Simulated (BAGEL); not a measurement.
**SiNH2Cl (SMILES N[Si]Cl): HF/def2-TZVP (density fitting with qzvpp-jkfit)**

What is the vertical singlet–triplet gap of SiNH2Cl at HF/def2-TZVP (density fitting with qzvpp-jkfit)? 

Program for the calculation: BAGEL 1.2.2.

## Step 1: The system as given

SiNH2Cl has 5 atoms, charge 0, and is taken as a singlet. As SMILES, `N[Si]Cl`. The shape is that of a PBE0-D4/def2-TZVP optimisation. This is one conformer, not always the lowest.

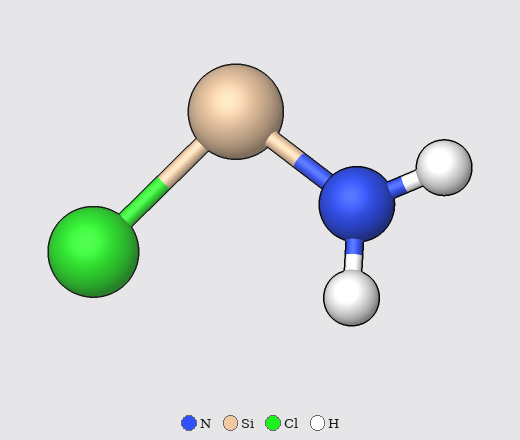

Viewed from a chosen angle; nitrogen blue, silicon light orange, chlorine green, hydrogen white.

## Step 2: The energy at HF/def2-TZVP (density fitting with qzvpp-jkfit)

The input, job.json:

```json
{ "bagel" : [

{
  "title" : "molecule",
  "basis" : "def2-tzvp.json",
  "df_basis" : "qzvpp-jkfit",
  "angstrom" : "true",
  "geometry" : [
    { "atom" : "N", "xyz" : [      -0.148200,       0.583400,      -0.233900 ] },
    { "atom" : "Si", "xyz" : [      -0.116200,      -0.341800,       1.192600 ] },
    { "atom" : "Cl", "xyz" : [       0.649000,      -2.124500,       0.377300 ] },
    { "atom" : "H", "xyz" : [      -0.473300,       1.538600,      -0.227400 ] },
    { "atom" : "H", "xyz" : [       0.138600,       0.270600,      -1.150000 ] }
  ]
},

{
  "title" : "hf"
},

{
  "title" : "print",
  "file" : "orbitals.molden",
  "orbitals" : "true"
}

]}
```

The basis set def2-TZVP is read from a file made from the Basis Set Exchange's data (not shown).

On the command line:

```
BAGEL_NUM_THREADS=1 BAGEL job.json > job.out
```

The program printed:

```text
* using 1 threads per process

  ===============================================================
  ===============================================================

  *** Geometry ***

  { "atom" : "N", "xyz" : [     -0.280057,      1.102466,     -0.442007 ] },
  { "atom" : "Si", "xyz" : [     -0.219586,     -0.645908,      2.253687 ] },
  { "atom" : "Cl", "xyz" : [      1.226432,     -4.014723,      0.712994 ] },
  { "atom" : "H", "xyz" : [     -0.894407,      2.907533,     -0.429724 ] },
  { "atom" : "H", "xyz" : [      0.261916,      0.511360,     -2.173185 ] },

  Number of auxiliary basis functions:      369

  Since a DF basis is specified, we compute 2- and 3-index integrals:
    o Being stored without compression. Storage requirement is 0.040 GB

  Number of basis functions:      117
  Number of electrons      :       40

    * METHOD: MOLECULE                             0.15

  *** RHF ***

  === Nuclear Repulsion ===
   131.3903187992

      * DIIS with orbital gradients will be used.

  === RHF iteration (def2-tzvp.json) ===
      0       -803.96861672          0.01898882           0.05
      1       -804.08357066          0.01284938           0.05
      2       -804.14899089          0.00134719           0.05
      3       -804.15082885          0.00040102           0.05
      4       -804.15100411          0.00011090           0.05
      5       -804.15102374          0.00003811           0.05
      6       -804.15102588          0.00001290           0.05
      7       -804.15102612          0.00000321           0.05
      8       -804.15102613          0.00000106           0.05
      9       -804.15102613          0.00000043           0.05
     10       -804.15102613          0.00000015           0.05
     11       -804.15102613          0.00000004           0.05
     12       -804.15102613          0.00000001           0.05
     13       -804.15102613          0.00000001           0.05
    * SCF iteration converged.

    * Permanent dipole moment:
           (    0.229672,    -0.948224,     0.465063) a.u.

    * METHOD: HF                                   0.82

    * METHOD: PRINT                                0.02

  ===============================================================
```

Wall time 1.1 s (1 thread of Arm Neoverse V2, shared host); peak memory 0.12 GiB.

## Step 3: The triplet at the same level

The input, job.json:

```json
{ "bagel" : [

{
  "title" : "molecule",
  "basis" : "def2-tzvp.json",
  "df_basis" : "qzvpp-jkfit",
  "angstrom" : "true",
  "geometry" : [
    { "atom" : "N", "xyz" : [   -0.148200,    0.583400,   -0.233900 ] },
    { "atom" : "Si", "xyz" : [   -0.116200,   -0.341800,    1.192600 ] },
    { "atom" : "Cl", "xyz" : [    0.649000,   -2.124500,    0.377300 ] },
    { "atom" : "H", "xyz" : [   -0.473300,    1.538600,   -0.227400 ] },
    { "atom" : "H", "xyz" : [    0.138600,    0.270600,   -1.150000 ] }
  ]
},
{
  "title" : "uhf",
  "nopen" : 2
},
{
  "title" : "print",
  "file" : "orbitals.molden",
  "orbitals" : "true"
}

]}
```

The basis set def2-TZVP is read from a file made from the Basis Set Exchange's data (not shown).

On the command line:

```
BAGEL_NUM_THREADS=1 BAGEL job.json > job.out
```

The program printed:

```text
* using 1 threads per process

  ===============================================================
  ===============================================================

  *** Geometry ***

  { "atom" : "N", "xyz" : [     -0.280057,      1.102466,     -0.442007 ] },
  { "atom" : "Si", "xyz" : [     -0.219586,     -0.645908,      2.253687 ] },
  { "atom" : "Cl", "xyz" : [      1.226432,     -4.014723,      0.712994 ] },
  { "atom" : "H", "xyz" : [     -0.894407,      2.907533,     -0.429724 ] },
  { "atom" : "H", "xyz" : [      0.261916,      0.511360,     -2.173185 ] },

  Number of auxiliary basis functions:      369

  Since a DF basis is specified, we compute 2- and 3-index integrals:
    o Being stored without compression. Storage requirement is 0.040 GB

  Number of basis functions:      117
  Number of electrons      :       40

    * METHOD: MOLECULE                             0.15

  *** Open-shell HF ***

  === Nuclear Repulsion ===
   131.3903187992

      * DIIS with orbital gradients will be used.

  === UHF iteration (def2-tzvp.json) ===
      0       -803.87384355          0.03634475           0.10
      1       -804.00372986          0.02307696           0.10
      2       -804.04528200          0.01448657           0.10
      3       -804.06745243          0.00123949           0.11
      4       -804.06868901          0.00045625           0.11
      5       -804.06886872          0.00017670           0.11
      6       -804.06891827          0.00005644           0.10
      7       -804.06893039          0.00002343           0.11
      8       -804.06893343          0.00001188           0.11
      9       -804.06893444          0.00000612           0.11
     10       -804.06893470          0.00000250           0.11
     11       -804.06893471          0.00000109           0.11
     12       -804.06893472          0.00000041           0.11
     13       -804.06893472          0.00000016           0.10
     14       -804.06893472          0.00000008           0.10
     15       -804.06893472          0.00000004           0.10
     16       -804.06893472          0.00000002           0.10
     17       -804.06893472          0.00000001           0.10
     18       -804.06893472          0.00000001           0.10
    * SCF iteration converged.

    * S^2 (UHF) is 2.0064

    * Permanent dipole moment:
           (    0.315898,    -0.964744,     0.056582) a.u.

    * METHOD: UHF                                  2.14

    * METHOD: PRINT                                0.02

  ===============================================================
```

It took 2.5 s on 1 thread of Arm Neoverse V2, shared host; peak memory 0.12 GiB.

## Step 4: Results

Level: HF/def2-TZVP (density fitting with qzvpp-jkfit).

| quantity | value |
| --- | --- |
| singlet: total energy | -804.15103 Eh |
| singlet: dipole moment | 2.75 D |
| singlet: HOMO energy | -9.60 eV |
| singlet: LUMO energy | 1.58 eV |
| singlet: HOMO–LUMO gap | 11.18 eV |
| triplet: total energy | -804.06893 Eh |
| triplet: dipole moment | 2.58 D |
| triplet: ⟨S²⟩ | 2.006 |
| vertical energy of the triplet above the singlet | 2.234 eV |

In words: At this shape the triplet lies 2.23 eV (52 kcal/mol) above the singlet.
